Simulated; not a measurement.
# Single-point calculation, with input and output: LaOs2 (part 1 of 2)

- system: LaOs2 (Fd-3m, 24 atoms in the cell)
- method: DFT, PBEsol, dispersion d4, plane waves, PAW, no spin polarisation

The structure was built on a prototype by a generator; it need not be a known phase. Figures and captions count atoms from 1; the log counts them from 0 in places.

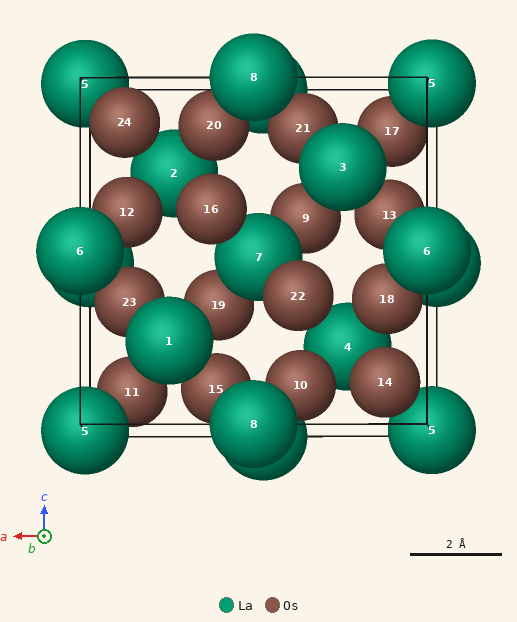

Figure 1. The input geometry (spheres-only view of the cell of the calculation, seen at an oblique angle; atoms are numbered from 1 in the order of the input). An atom can appear more than once, as a periodic image.

Input
```yaml
crystal:
  lattice:
    - [0.0, 0.0, -7.6599361667]
    - [0.0, 7.6599361667, 0.0]
    - [7.6599361667, 0.0, 0.0]
  atoms:
    - { symbol: La, position: [0.75, 0.75, 0.25] }
    - { symbol: La, position: [0.75, 0.25, 0.75] }
    - { symbol: La, position: [0.25, 0.75, 0.75] }
    - { symbol: La, position: [0.25, 0.25, 0.25] }
    - { symbol: La, position: [0.0, 0.5, 0.0] }
    - { symbol: La, position: [0.0, 0.0, 0.5] }
    - { symbol: La, position: [0.5, 0.5, 0.5] }
    - { symbol: La, position: [0.5, 0.0, 0.0] }
    - { symbol: Os, position: [0.375, 0.125, 0.625] }
    - { symbol: Os, position: [0.375, 0.625, 0.125] }
    - { symbol: Os, position: [0.875, 0.125, 0.125] }
    - { symbol: Os, position: [0.875, 0.625, 0.625] }
    - { symbol: Os, position: [0.125, 0.375, 0.625] }
    - { symbol: Os, position: [0.125, 0.875, 0.125] }
    - { symbol: Os, position: [0.625, 0.375, 0.125] }
    - { symbol: Os, position: [0.625, 0.875, 0.625] }
    - { symbol: Os, position: [0.125, 0.125, 0.875] }
    - { symbol: Os, position: [0.125, 0.625, 0.375] }
    - { symbol: Os, position: [0.625, 0.125, 0.375] }
    - { symbol: Os, position: [0.625, 0.625, 0.875] }
    - { symbol: Os, position: [0.375, 0.375, 0.875] }
    - { symbol: Os, position: [0.375, 0.875, 0.375] }
    - { symbol: Os, position: [0.875, 0.375, 0.375] }
    - { symbol: Os, position: [0.875, 0.875, 0.875] }
basis:
  ecutwfc: 420
  xc_grid: 2
kpoints:
  mp_grid: { grid: [3, 3, 3], shift: [0.5, 0.5, 0.5] }
hamiltonian:
  xc: pbesol
  dispersion: d4
scf:
  occupations: { method: gaussian, width: 0.05 }
  mixing: { preconditioner: none }
output:
  forces: true
  eigenvalues: true
  stress: true
```

Machine: 8 threads of Arm Neoverse V2, 24 GiB of memory available, shared host.

Command:
```bash
dft run input.yaml --threads 8 --pin off --max-ram 14336MiB --backend cpu --events-out ev --progress --plain --runs-dir out
```

Output
```
Engine: dft, aarch64-unknown-linux-gnu
Pseudopotentials: kind: paw
Pseudopotential: La, paw, valence charge 11, recommended cutoff 420 eV (normal), La.paw
Pseudopotential: Os, paw, valence charge 16, recommended cutoff 420 eV (normal), Os.paw
Functional definition: PBEsol
  exchange = pbesol_x
  correlation = pbesol_c
Crystal: 24 atoms, lattice volume = 449.444 Å³
Basis set: ecut = 420 eV, 8733 PW (Γ), exchange–correlation on 108×108×108 points (8 copies of the dense FFT grid, shifted against one another)
Bands: 207, of which v1, the nominal top of the filled ones, is band 172 counted from 1 (171 counted from 0)
Symmetry: 192 space group operations
Space group: Fd-3m (ITA 227), of the structure as read, at distance tolerance 7.7e-5 Å
k-points: 4 of 27
Non-local potential: La, projectors of the file, l = 0: 3, l = 1: 2, l = 2: 2, l = 3: 3
Non-local potential: Os, projectors of the file, l = 0: 3, l = 1: 2, l = 2: 2, l = 3: 1
PAW form: soft (Blöchl's): semilocal exchange-correlation on the pseudo side does not see the compensation charge
PAW frozen core: La, regenerated for the run's functional, and the local potential with it (the file was generated under x = pbe(κ = 0.804, μ = 0.2195149727645171), c = pbe(β = 0.06672455060314922))
PAW frozen core: Os, regenerated for the run's functional, and the local potential with it (the file was generated under x = pbe(κ = 0.804, μ = 0.2195149727645171), c = pbe(β = 0.06672455060314922))
PAW one-centre angular grid: La, 590 points (default); XC on 64 Gauss nodes
PAW one-centre angular grid: Os, 590 points (default); XC on 64 Gauss nodes
Initial density: superposition of atomic densities (neutral atoms: chi_scale 0, normalization atom), corrected by the library's trained network
Initial wavefunctions: pseudopotential atomic-orbital guess
Functional: x = pbesol(κ = 0.804, μ = 0.12345679012345678), c = pbesol(β = 0.046)
SCF iter   1: F=—  HF=-229314.731663 eV  |F-HF|=—  |Δ(HF+E_count)|=         —  Δρ=4.25e-3  dr2=2.54e-2  ethr=1.77e-3  ⟨swp⟩=6.5  Hψ=3351  notcnv=0  defer=31
SCF iter   2: F=—  HF=-229314.733983 eV  |F-HF|=—  |Δ(HF+E_count)|=   2.32e-3  Δρ=1.81e-3  dr2=4.05e-3  ethr=7.38e-6  ⟨swp⟩=3.0  Hψ=1804  notcnv=0  defer=52
SCF iter   3: F=—  HF=-229314.734362 eV  |F-HF|=—  |Δ(HF+E_count)|=   3.79e-4  Δρ=2.84e-4  dr2=1.76e-4  ethr=1.18e-6  ⟨swp⟩=2.2  Hψ=903  notcnv=0  defer=28
automatic band count: iteration 3 solves 200 bands in place of 207: the levels show a gap, and the empty bands left out lie too high to hold charge; the band table lists the bands solved (type scf.n_extra_bands for more)
SCF iter   4: F=—  HF=-229314.734443 eV  |F-HF|=—  |Δ(HF+E_count)|=   8.08e-5  Δρ=1.99e-4  dr2=4.88e-4  ethr=5.12e-8  ⟨swp⟩=2.5  Hψ=1499  notcnv=0  defer=28
SCF iter   5: F=—  HF=-229314.734354 eV  |F-HF|=—  |Δ(HF+E_count)|=   8.88e-5  Δρ=6.24e-5  dr2=3.77e-5  ethr=5.12e-8  ⟨swp⟩=2.0  Hψ=1054  notcnv=0  defer=28
SCF iter   6: F=—  HF=-229314.735336 eV  |F-HF|=—  |Δ(HF+E_count)|=   9.83e-4  Δρ=1.30e-5  dr2=6.64e-7  ethr=1.10e-8  ⟨swp⟩=2.0  Hψ=1086  notcnv=0  defer=28
SCF iter   7: F=-229314.735336 eV  HF=-229314.735336 eV  |F-HF|=6.69e-10  |Δ(HF+E_count)|=   4.02e-8  Δρ=1.16e-6  dr2=1.98e-9  ethr=2.91e-11  ⟨swp⟩=13.2  Hψ=3712  notcnv=0
SCF 1 converged in 7 iterations: F = -229314.735336 eV  dr2 = 1.98e-9
  greatest PAW one-centre occupation: 1.000 electrons in one spin orbital (limit 2), on the Os atom at site 23 (counted from 0), in its partial waves of l = 0
SCF converged after 7 iterations
Free energy (F): -229314.735336 eV
Harris-Foulkes:  -229314.735336 eV  (|F-HF|=6.69e-10)
Internal energy: -229314.691351 eV  (E = F + TS)
E sigma→0 (E₀):  -229314.713344 eV
Entropy (-TS):   -0.043986 eV (-1.833 meV/atom)
Fermi energy:    19.642299 eV
--- Per-component energies (eV) ---
  E_band       = -1959.913201
  E_kinetic    = 10570.424312
  E_local      = -21331.406623  (includes V_loc(G=0)·N_el)
  E_nonlocal   = 813.695546
  E_hartree    = 8817.026832
  E_xc         = -5357.537287
  E_vxc        = -5727.572075  (∫ρ·V_xc dr)
  E_paw        = -184714.851659  (= ΣΔE_a)
  E_vpaw       = -3919.110489  (= ΣTr[D̂ρ^β])
  E_aug_tail   = -0.001717  (compensation charges beyond the density's cutoff)
  E_ewald      = -38109.364221
  E_disp       = -7.999538  (pairwise vdW)
  E_core_change = 5.323004  (= ΣΔE_core)
  E_smearing   = -0.043986  (= −TS)
  E_closure    = 0.000000  (closes the sum)
  Σ components = -229314.735336   (vs F -229314.735336, Δ=0.00e0)
--- Forces (eV/Å), atoms counted from 1 ---
  atom   1  La     0.00000000    -0.00000000    -0.00000000
  atom   2  La     0.00000000     0.00000000     0.00000000
  atom   3  La     0.00000000    -0.00000000     0.00000000
  atom   4  La     0.00000000     0.00000000     0.00000000
  atom   5  La     0.00000000     0.00000000    -0.00000000
  atom   6  La     0.00000000    -0.00000000     0.00000000
  atom   7  La     0.00000000     0.00000000     0.00000000
  atom   8  La     0.00000000    -0.00000000     0.00000000
  atom   9  Os     0.00000000     0.00000000    -0.00000000
  atom  10  Os     0.00000000     0.00000000     0.00000000
  atom  11  Os     0.00000000     0.00000000     0.00000000
  atom  12  Os     0.00000000    -0.00000000     0.00000000
  atom  13  Os     0.00000000     0.00000000     0.00000000
  atom  14  Os     0.00000000     0.00000000    -0.00000000
  atom  15  Os     0.00000000     0.00000000     0.00000000
  atom  16  Os    -0.00000000    -0.00000000     0.00000000
  atom  17  Os     0.00000000    -0.00000000    -0.00000000
  atom  18  Os    -0.00000000     0.00000000     0.00000000
  atom  19  Os     0.00000000     0.00000000    -0.00000000
  atom  20  Os    -0.00000000    -0.00000000    -0.00000000
  atom  21  Os    -0.00000000     0.00000000    -0.00000000
  atom  22  Os     0.00000000    -0.00000000     0.00000000
  atom  23  Os     0.00000000     0.00000000     0.00000000
  atom  24  Os    -0.00000000     0.00000000    -0.00000000
  max |Σ_I F_I| component: 3.18e-17 eV/Å
--- Stress (GPa, compression-positive) ---
       -3.054718       0.000000      -0.000000
       -0.000000      -3.054718      -0.000000
       -0.000000      -0.000000      -3.054718
  P = ⅓ Tr σ = -3.0547 GPa (-30.547 kbar)
--- Band table (eV) ---
  k-point 0: bands = ["-66.0291", "-66.0074", "-66.0074", "-66.0074", "-65.9907", "-65.9907", "-65.9907", "-65.9690", "-65.9657", "-65.9657", "-65.9657", "-65.9657", "-65.9657", "-65.9657", "-65.9657", "-65.9657", "-26.1301", "-25.8970", "-25.8970", "-25.8970", "-25.7385", "-25.7385", "-25.7385", "-25.6326", "-25.6220", "-25.6220", "-25.4914", "-25.4914", "-25.4914", "-25.4894", "-25.4894", "-25.4894", "-25.4359", "-25.4359", "-25.4057", "-25.4057", "-25.4057", "-25.3799", "-25.3799", "-25.3799",
      "-25.3417", "-25.3417", "-25.3417", "-25.3132", "-25.3132", "-25.3132", "-25.2799", "-25.2799", "-25.2799", "-25.2292", "-25.2292", "-25.2292", "-25.2039", "-25.1725", "-25.1725", "-25.1725", "-25.1718", "-25.1718", "-25.1449", "-25.1449", "-25.1427", "-25.1427", "-25.1427", "-25.1334", "-11.9703", "-11.7967", "-11.7967", "-11.7967", "-11.6707", "-11.6707", "-11.6707", "-11.4992", "3.4169", "3.4169", "3.4169", "3.4986", "3.4986", "3.4986", "3.6501", "3.6501",
      "3.6851", "4.0499", "4.0499", "4.0499", "4.3076", "4.3076", "4.3076", "4.6708", "4.7551", "4.7551", "4.9518", "4.9518", "4.9518", "5.0003", "5.0003", "5.0003", "11.7272", "13.5097", "13.5097", "13.5097", "14.2559", "14.2559", "14.2559", "14.4179", "14.4296", "14.4296", "14.8764", "15.6532", "15.6532", "15.6532", "15.9372", "15.9372", "15.9372", "15.9773", "15.9773", "15.9773", "16.0678", "16.0678", "16.1507", "16.1507",
      "16.1507", "16.5077", "16.5077", "16.5077", "16.6444", "16.6444", "16.6444", "16.6894", "16.6894", "16.6894", "16.7595", "16.8651", "16.8651", "17.0531", "17.0531", "17.0531", "17.1935", "17.1935", "17.1935", "17.3477", "17.3477", "17.3477", "17.3993", "17.3993", "17.3993", "17.6638", "17.6638", "17.6638", "17.7996", "17.7996", "17.7996", "18.1212", "18.1212", "18.1212", "18.7157", "18.7157", "18.7473", "18.7473", "18.7473", "18.9597",
      "18.9841", "18.9841", "18.9841", "19.2899", "19.2899", "19.4384", "19.4384", "19.4384", "19.5671", "19.5671", "19.5671", "19.6585", "19.6585", "19.6805", "19.7833", "20.0252", "20.0252", "20.0484", "20.0484", "20.0484", "20.4527", "20.5152", "20.5152", "20.5152", "20.5903", "20.5903", "21.1165", "21.1165", "21.1165", "21.5214", "21.5214", "21.5214", "22.2011", "22.2011", "22.2011", "22.2709", "22.2709", "22.2709", "22.3708", "22.3708"]
```

Run time: the run behind this (24 atoms in its input) took 3.9 s on 8 threads of Arm Neoverse V2. The machine was shared with other jobs. The program was a development build.
